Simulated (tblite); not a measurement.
# Run report: C4H10OSi, geometry relaxation

- system: C4H10OSi, SMILES O[C@@H]1CC[SiH2]C1
- method: GFN2-xTB geometry optimisation, gas phase (tblite 0.8.0)

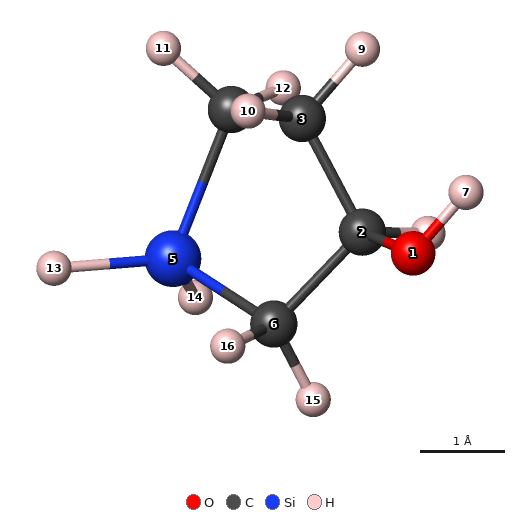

Figure 1. The structure as given in the input (ball-and-stick view, seen at a tilt; atoms are numbered from 1 in the order of the input). Bond lengths as drawn: C–C 1.53 to 1.55 Å, C–H 1.08 to 1.11 Å, C–O 1.43 Å, C–Si 1.90 to 1.93 Å, H–O 0.97 Å and H–Si 1.49 Å.

**Input file**
```
{"job": {"xc": "GFN2-xTB", "basis": "xTB", "kind": "relax"}, "charge": 0, "multiplicity": 1}
O      2.394100    -0.147200     0.183800
C      1.058300    -0.057100    -0.331700
C      0.320600     1.106900     0.337500
C     -1.175900     1.002000    -0.054500
Si    -1.535900    -0.889700    -0.022500
C      0.303500    -1.362500     0.009300
H      2.829100     0.702600    -0.013600
H      1.121100     0.086000    -1.404600
H      0.731200     2.071100     0.019300
H      0.431400     1.067000     1.429500
H     -1.819100     1.537000     0.651100
H     -1.344200     1.373600    -1.056900
H     -2.247000    -1.305400     1.216600
H     -2.193600    -1.307700    -1.293300
H      0.543900    -2.144200    -0.703800
H      0.574900    -1.723300     1.022600
```

The first line tells a small driver script what to run in tblite; the rest is the geometry in Å.

Run as:
```bash
OMP_NUM_THREADS=1 python <driver script> task.json out
```

**Output**
```
step      E/eV     max force
  0    -529.10210    1.536
  1    -529.15765    0.391
  2    -529.17437    0.361
  3    -529.18771    0.288
  4    -529.19399    0.165
  5    -529.19832    0.142
  6    -529.20234    0.210
  7    -529.20575    0.181
  8    -529.20754    0.094
  9    -529.20838    0.078
 10    -529.20891    0.062
 11    -529.20936    0.055
 12    -529.20975    0.049
 13    -529.21004    0.045
 14    -529.21024    0.040
 15    -529.21024    0.040
 16    -529.21034    0.034
 17    -529.21055    0.033
 18    -529.21062    0.029
 19    -529.21071    0.026
 20    -529.21079    0.028
 21    -529.21090    0.026
 22    -529.21098    0.026
 23    -529.21105    0.019
 24    -529.21110    0.017
 25    -529.21116    0.020
 26    -529.21121    0.019
 27    -529.21125    0.018
 28    -529.21128    0.016
 29    -529.21133    0.020
 30    -529.21137    0.020
 31    -529.21140    0.013
 32    -529.21142    0.013
 33    -529.21144    0.012
 34    -529.21147    0.017
 35    -529.21149    0.014
 36    -529.21152    0.010
 37    -529.21154    0.011
 38    -529.21157    0.015
 39    -529.21160    0.017
 40    -529.21162    0.010
 41    -529.21163    0.005
 42    -529.21163    0.004
 43    -529.21164    0.005
 44    -529.21164    0.006
 45    -529.21165    0.007
 46    -529.21165    0.005
 47    -529.21166    0.005
 48    -529.21166    0.004
 49    -529.21166    0.004
 50    -529.21166    0.004
 51    -529.21166    0.005
 52    -529.21167    0.005
 53    -529.21167    0.004
```

**Trajectory as extended XYZ (Å, eV, eV/Å), 7 of the 12 frames kept, from step=0 to step=53**
```
16
Properties=species:S:1:pos:R:3:forces:R:3 step=0 energy=-529.10210
O     2.3941   -0.1472    0.1838   -0.1320   0.4120  -0.3730
C     1.0583   -0.0571   -0.3317    0.4660  -0.4690   1.3860
C     0.3206    1.1069    0.3375   -0.8000   0.3030  -0.3130
C    -1.1759    1.0020   -0.0545    0.1820  -0.6230   0.6380
Si   -1.5359   -0.8897   -0.0225   -0.2110   0.1840  -0.0800
C     0.3035   -1.3625    0.0093    0.0120   0.1640   0.2200
H     2.8291    0.7026   -0.0136   -0.1330  -0.4860   0.1700
H     1.1211    0.0860   -1.4046   -0.2160   0.0330  -0.4120
H     0.7312    2.0711    0.0193    0.0370  -0.0420  -0.0640
H     0.4314    1.0670    1.4295   -0.0110  -0.2580  -0.2750
H    -1.8191    1.5370    0.6511    0.2350   0.1400  -0.2800
H    -1.3442    1.3736   -1.0569    0.0320   0.2910  -0.0590
H    -2.2470   -1.3054    1.2166    0.1220   0.0590  -0.4060
H    -2.1936   -1.3077   -1.2933    0.0790   0.0410   0.4270
H     0.5439   -2.1442   -0.7038    0.2040  -0.0650   0.0620
H     0.5749   -1.7233    1.0226    0.1340   0.3180  -0.6410
16
Properties=species:S:1:pos:R:3:forces:R:3 step=9 energy=-529.20838
O     2.3818   -0.1589    0.1822    0.0130  -0.0320  -0.0450
C     1.0590   -0.0621   -0.3044   -0.0240   0.0240  -0.0280
C     0.2967    1.1072    0.3308   -0.0230   0.0100  -0.0120
C    -1.1792    0.9947   -0.0442   -0.0390  -0.0310  -0.0240
Si   -1.5290   -0.8804   -0.0279   -0.0400  -0.0110   0.0010
C     0.3111   -1.3573    0.0099   -0.0290   0.0090   0.0010
H     2.8357    0.6718    0.0062    0.0170  -0.0070   0.0170
H     1.0717    0.0814   -1.3986    0.0300   0.0190  -0.0040
H     0.7153    2.0619    0.0005    0.0410   0.0190   0.0630
H     0.4139    1.0325    1.4145    0.0060   0.0250  -0.0170
H    -1.7963    1.5786    0.6368    0.0170  -0.0090  -0.0160
H    -1.3369    1.4047   -1.0431    0.0090   0.0050   0.0140
H    -2.2526   -1.3134    1.1698   -0.0060  -0.0120  -0.0080
H    -2.2116   -1.3206   -1.2488   -0.0090  -0.0130   0.0180
H     0.5921   -2.1378   -0.6937    0.0220  -0.0010   0.0270
H     0.6207   -1.6934    0.9987    0.0150   0.0050   0.0120
16
Properties=species:S:1:pos:R:3:forces:R:3 step=19 energy=-529.21071
O     2.3835   -0.1679    0.1698   -0.0080   0.0040  -0.0240
C     1.0586   -0.0587   -0.3101   -0.0130   0.0020  -0.0040
C     0.2974    1.1089    0.3310   -0.0080  -0.0060  -0.0040
C    -1.1789    0.9942   -0.0474   -0.0060  -0.0100  -0.0030
Si   -1.5319   -0.8814   -0.0281   -0.0050  -0.0090  -0.0020
C     0.3103   -1.3530    0.0094   -0.0110   0.0010   0.0040
H     2.8397    0.6653    0.0132    0.0130   0.0000   0.0050
H     1.0705    0.0884   -1.4039    0.0090   0.0100   0.0040
H     0.7203    2.0669    0.0135    0.0060  -0.0040   0.0240
H     0.4110    1.0300    1.4148    0.0050  -0.0010  -0.0100
H    -1.7959    1.5779    0.6331    0.0040   0.0010  -0.0040
H    -1.3364    1.4056   -1.0453    0.0120  -0.0010  -0.0010
H    -2.2573   -1.3191    1.1676    0.0060   0.0030  -0.0050
H    -2.2193   -1.3286   -1.2434   -0.0020  -0.0030   0.0060
H     0.5980   -2.1382   -0.6863    0.0010   0.0030   0.0110
H     0.6229   -1.6814    1.0007   -0.0030   0.0110   0.0020
16
Properties=species:S:1:pos:R:3:forces:R:3 step=28 energy=-529.21128
O     2.3850   -0.1707    0.1580   -0.0060   0.0050  -0.0080
C     1.0580   -0.0563   -0.3154   -0.0050  -0.0060   0.0140
C     0.2978    1.1068    0.3337   -0.0090   0.0020   0.0020
C    -1.1778    0.9930   -0.0495    0.0040  -0.0050   0.0020
Si   -1.5340   -0.8824   -0.0300    0.0050   0.0030  -0.0010
C     0.3092   -1.3493    0.0091   -0.0020  -0.0070   0.0020
H     2.8422    0.6646    0.0152   -0.0030   0.0030  -0.0050
H     1.0671    0.0959   -1.4087   -0.0060  -0.0060   0.0090
H     0.7214    2.0679    0.0272    0.0010  -0.0010   0.0030
H     0.4105    1.0198    1.4170   -0.0050  -0.0090  -0.0050
H    -1.7968    1.5782    0.6281    0.0050   0.0030  -0.0090
H    -1.3289    1.4031   -1.0489    0.0030   0.0030   0.0030
H    -2.2558   -1.3192    1.1686    0.0060   0.0050  -0.0100
H    -2.2247   -1.3341   -1.2423    0.0060   0.0060   0.0120
H     0.5999   -2.1402   -0.6783    0.0050  -0.0010   0.0000
H     0.6193   -1.6681    1.0047    0.0020   0.0050  -0.0080
16
Properties=species:S:1:pos:R:3:forces:R:3 step=33 energy=-529.21144
O     2.3845   -0.1708    0.1533    0.0060   0.0030   0.0030
C     1.0565   -0.0564   -0.3156    0.0000   0.0010  -0.0100
C     0.2969    1.1056    0.3357    0.0100  -0.0070   0.0010
C    -1.1772    0.9933   -0.0506   -0.0020   0.0050  -0.0050
Si   -1.5332   -0.8818   -0.0308    0.0030  -0.0030   0.0030
C     0.3096   -1.3499    0.0095    0.0010   0.0010   0.0010
H     2.8402    0.6656    0.0130    0.0000   0.0070  -0.0060
H     1.0625    0.0960   -1.4087   -0.0040   0.0000   0.0000
H     0.7215    2.0675    0.0334    0.0040  -0.0020   0.0040
H     0.4079    1.0131    1.4183   -0.0050   0.0010   0.0080
H    -1.7962    1.5813    0.6240   -0.0060  -0.0020   0.0040
H    -1.3248    1.4041   -1.0502    0.0010  -0.0040  -0.0070
H    -2.2544   -1.3178    1.1677    0.0000   0.0030   0.0030
H    -2.2258   -1.3346   -1.2405    0.0020   0.0030  -0.0040
H     0.6041   -2.1415   -0.6754   -0.0060   0.0020  -0.0030
H     0.6203   -1.6646    1.0056   -0.0030  -0.0080   0.0090
16
Properties=species:S:1:pos:R:3:forces:R:3 step=43 energy=-529.21164
O     2.3868   -0.1672    0.1461    0.0000   0.0000   0.0020
C     1.0558   -0.0568   -0.3151   -0.0010  -0.0020  -0.0020
C     0.2967    1.1031    0.3399    0.0040  -0.0020   0.0010
C    -1.1757    0.9939   -0.0536    0.0000   0.0010   0.0000
Si   -1.5322   -0.8812   -0.0308    0.0010  -0.0030   0.0010
C     0.3105   -1.3507    0.0121   -0.0030  -0.0010   0.0000
H     2.8375    0.6718    0.0040    0.0010  -0.0010  -0.0030
H     1.0548    0.0957   -1.4083    0.0000   0.0030   0.0010
H     0.7255    2.0654    0.0450   -0.0040   0.0020   0.0000
H     0.4017    1.0047    1.4227    0.0020   0.0010   0.0030
H    -1.7978    1.5828    0.6175   -0.0020   0.0030   0.0010
H    -1.3180    1.4024   -1.0549    0.0020  -0.0010  -0.0020
H    -2.2531   -1.3134    1.1694   -0.0020   0.0010  -0.0020
H    -2.2240   -1.3329   -1.2414    0.0020  -0.0010   0.0010
H     0.6040   -2.1426   -0.6729   -0.0010   0.0010  -0.0010
H     0.6198   -1.6662    1.0087    0.0010   0.0010   0.0000
16
Properties=species:S:1:pos:R:3:forces:R:3 step=53 energy=-529.21167
O     2.3866   -0.1667    0.1458    0.0020  -0.0010   0.0000
C     1.0553   -0.0562   -0.3145    0.0010  -0.0030   0.0010
C     0.2965    1.1030    0.3419    0.0010   0.0000   0.0000
C    -1.1754    0.9937   -0.0533    0.0000   0.0000  -0.0010
Si   -1.5323   -0.8812   -0.0300    0.0000  -0.0030   0.0000
C     0.3104   -1.3505    0.0125   -0.0020  -0.0020   0.0010
H     2.8384    0.6709   -0.0010    0.0010  -0.0010  -0.0010
H     1.0535    0.0972   -1.4075    0.0000   0.0010   0.0010
H     0.7245    2.0658    0.0476    0.0010   0.0020   0.0010
H     0.4015    1.0038    1.4247   -0.0010   0.0010   0.0000
H    -1.7987    1.5843    0.6153   -0.0010   0.0010   0.0000
H    -1.3146    1.4003   -1.0558   -0.0030   0.0020  -0.0020
H    -2.2554   -1.3123    1.1691    0.0000   0.0000   0.0000
H    -2.2219   -1.3346   -1.2413    0.0000   0.0000   0.0010
H     0.6031   -2.1420   -0.6734    0.0000   0.0020   0.0000
H     0.6207   -1.6667    1.0085    0.0000   0.0010  -0.0010
```

**Summary**

| quantity | value |
| --- | --- |
| outcome | converged |
| total energy | −529.2117 eV |
| hardware | 1 CPU thread, shared host |
| peak memory | 0.87 GiB |

Run time: the GFN2-xTB geometry optimisation behind this (16 atoms in its input) needed 0.25 s of wall time on one thread of Intel Xeon Platinum 8488C. The machine was shared with other jobs, which can slow a run.
